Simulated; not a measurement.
# Layer-resolved density of states of NO/Cr(100)

The density of states of NO/Cr(100), projected onto the atoms of each layer (PBE, 5 × 5 k-points in the plane). Symbols along the top name the layers, the dashed line is the Fermi level. The brightest or darkest 1 % of values share one colour.

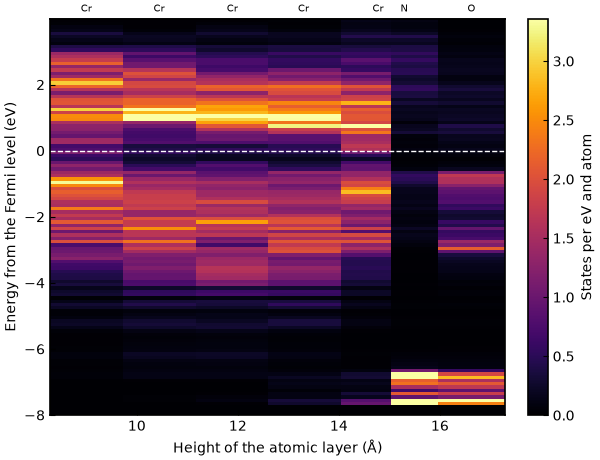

Within 1 eV of the Fermi level the Cr layer at 14.8 Å has the most states, 1.49 per eV and atom, and the N layer at 15.3 Å the fewest, 0.18. There is one NO to 16.6 Å² of surface. NO sits on the upper face alone, in hollows; whether it would rather sit elsewhere isn't told here. The lower face is bare.

Values given without a source come from calculations.

Measured cost: 5.8 min on 8 threads of Arm Neoverse V2, shared host (relaxation of atoms and DOS, PBE, spin-polarised, Cr10NO, 24 atoms, k-mesh 5×5×1, cutoff 420 eV).
